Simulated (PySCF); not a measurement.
Run report: C4H10O, NMR shielding calculation

C4H10O, SMILES CCCCO, computed with GIAO PBE0/pcSseg-1 NMR shielding, non-relativistic, gas phase (PySCF 2.14.0).

The geometry comes from this level: PBE0-D3(BJ)/def2-SVP. Figures and captions count atoms from 1; the log counts them from 0 in places.

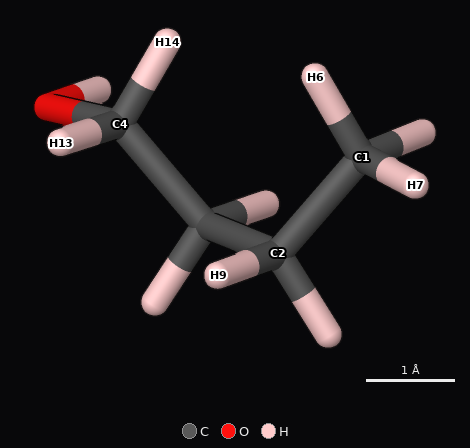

**Figure 1.** The structure as given in the input (stick view, seen at a tilt; atoms are numbered from 1 in the order of the input).

### Results in brief

- outcome: converged
- total energy: −233.358133 hartree
- HOMO: −7.62 eV
- LUMO: 1.42 eV
- dipole moment: 1.74 D
- isotropic shielding, C: 119.8 to 169.4 ppm
- isotropic shielding, O: 297.4 ppm
- isotropic shielding, H: 27.4 to 31.9 ppm
- hardware: 1 CPU thread, shared host
- wall time: 9.6 s
- peak memory: 0.7 GiB

### Input
```
{"job": {"xc": "PBE0", "basis": "pcSseg-1", "kind": "nmr", "pop": false}, "charge": 0, "multiplicity": 1}
C     -1.707259    -0.566949    -0.886744
C     -1.010420     0.609136    -0.216111
C      0.479994     0.723550    -0.519466
C      1.328125    -0.423825     0.007466
O      2.702628    -0.217165    -0.182789
H     -1.320210    -1.535570    -0.534690
H     -2.789210    -0.557090    -0.685403
H     -1.574028    -0.536972    -1.980655
H     -1.152080     0.548031     0.877833
H     -1.503893     1.545182    -0.526088
H      0.625416     0.802511    -1.614351
H      0.881136     1.656124    -0.088996
H      1.177319    -0.520520     1.095811
H      0.998651    -1.383734    -0.438700
H      2.859418    -0.134720    -1.128994
```

The first line tells a small driver script what to run in PySCF; the rest is the geometry in Å.

Launch command:
```bash
OMP_NUM_THREADS=1 python <driver script> task.json out
```

### The program's output
```
coarse grid: 11632 points
cycle   1  E = -233.2359820640  dE =  3.252e-01  |g| = 6.363e-01  |ddm| = 3.111e+00
cycle   2  E = -233.1871712302  dE =  4.881e-02  |g| = 8.358e-01  |ddm| = 1.145e+00
cycle   3  E = -233.3166533649  dE = -1.295e-01  |g| = 6.479e-02  |ddm| = 6.947e-01
cycle   4  E = -233.3173000133  dE = -6.466e-04  |g| = 3.086e-02  |ddm| = 6.474e-02
cycle   5  E = -233.3175217422  dE = -2.217e-04  |g| = 4.153e-03  |ddm| = 2.767e-02
cycle   6  E = -233.3175253757  dE = -3.633e-06  |g| = 9.319e-04  |ddm| = 3.941e-03
final grid: 109760 points
cycle   7  E = -233.3581118748  dE = -2.683e-05  |g| = 9.859e-03  |ddm| = 2.113e-02
cycle   8  E = -233.3580950563  dE =  1.682e-05  |g| = 1.347e-02  |ddm| = 1.671e-02
cycle   9  E = -233.3581332242  dE = -3.817e-05  |g| = 9.315e-04  |ddm| = 9.871e-03
cycle  10  E = -233.3581333906  dE = -1.664e-07  |g| = 1.762e-04  |ddm| = 8.023e-04
cycle  11  E = -233.3581333967  dE = -6.138e-09  |g| = 3.239e-05  |ddm| = 1.525e-04
cycle  12  E = -233.3581333969  dE = -2.213e-10  |g| = 1.021e-05  |ddm| = 3.688e-05
```

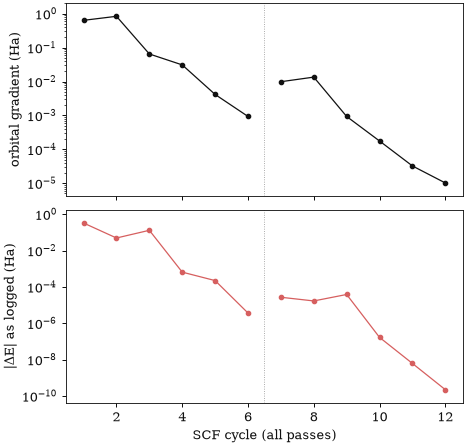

**Figure 2.** Convergence of the self-consistent field: orbital gradient and size of the energy change against the SCF cycle. The dotted line marks the change from a coarse to the final integration grid. The first 6 cycles use a coarse grid, the final grid takes over at cycle 7, and the field converges after 12 cycles in all.

```
converged SCF energy = -233.3581333969

GIAO shielding tensors (ppm)
atom      isotropic    diamagn.    paramagn.     s11        s22        s33       span
  0 C      169.427     247.120     -77.693    155.579    168.728    183.974     28.394
  1 C      162.709     246.954     -84.245    156.991    161.082    170.054     13.063
  2 C      146.152     248.951    -102.799    130.023    144.258    164.175     34.152
  3 C      119.803     245.918    -126.115     89.837    108.615    160.959     71.122
  4 O      297.435     385.616     -88.181    253.923    291.436    346.945     93.022
  5 H       30.330      30.465      -0.134     25.534     29.803     35.654     10.119
  6 H       30.189      28.280       1.909     25.789     27.458     37.319     11.530
  7 H       30.603      29.506       1.097     26.842     28.580     36.388      9.546
  8 H       30.032      31.310      -1.278     25.675     28.941     35.481      9.806
  9 H       29.815      30.140      -0.325     24.548     28.642     36.255     11.708
 10 H       30.252      32.046      -1.794     27.064     29.912     33.781      6.718
 11 H       29.539      31.123      -1.584     25.560     28.737     34.320      8.760
 12 H       28.015      30.237      -2.222     23.462     29.324     31.258      7.796
 13 H       27.421      31.180      -3.759     21.587     28.965     31.710     10.123
 14 H       31.923      31.151       0.772     23.063     29.773     42.933     19.870
```

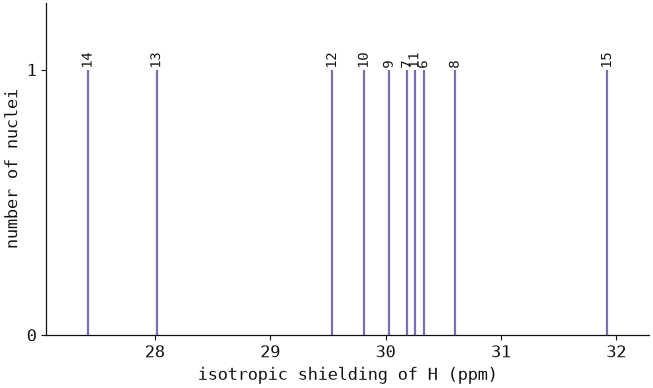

**Figure 3.** Isotropic shieldings of the hydrogen nuclei in this fixed geometry, labelled by atom number; shielding grows to the right, so chemical shift grows to the left. The least shielded is H14 (27.4 ppm), the most shielded H15 (31.9 ppm).

Hardware: one thread of Arm Neoverse V2. The machine was shared with other jobs.
